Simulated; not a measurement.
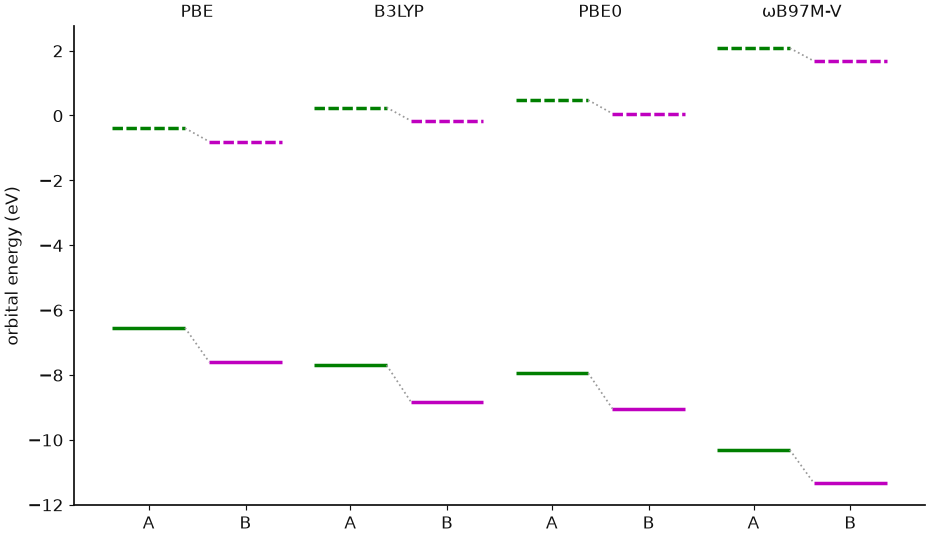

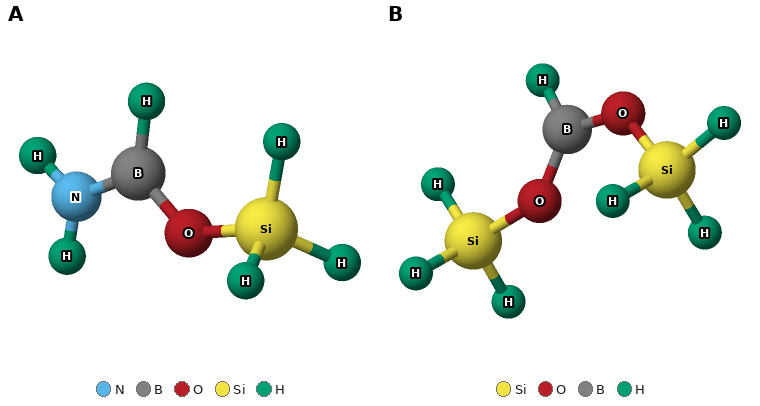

One change: A, BSiNH₆O (SMILES NBO[SiH3]), becomes B, BSi₂H₇O₂ (SMILES [SiH3]OBO[SiH3]). NH₂ on B is replaced by SiH₃O (bound through O). HOMO (solid) and LUMO (dashed) computed in def2-TZVPP at PBE0-D4/def2-TZVP geometries, both minima by their frequencies, gas phase. Empty levels above zero depend strongly on the basis.

> What does the change do to HOMO and LUMO?

PBE: the HOMO falls by 1.05 eV, the LUMO falls by 0.41 eV, and the separation goes from 6.16 to 6.80 eV. B3LYP: the HOMO falls by 1.13 eV, the LUMO falls by 0.41 eV, and the separation goes from 7.94 to 8.66 eV. PBE0: the HOMO falls by 1.09 eV, the LUMO falls by 0.42 eV, and the separation goes from 8.42 to 9.10 eV. ωB97M-V: the HOMO falls by 1.03 eV, the LUMO falls by 0.40 eV, and the separation goes from 12.39 to 13.02 eV.

> Do the functionals agree on the effect?

They agree on the direction for both levels; the HOMO shift lies between −1.13 and −1.03 eV and the LUMO shift between −0.42 and −0.40 eV, while the separations themselves differ by up to 6.2 eV between functionals.

Note: one conformer of each flexible molecule.
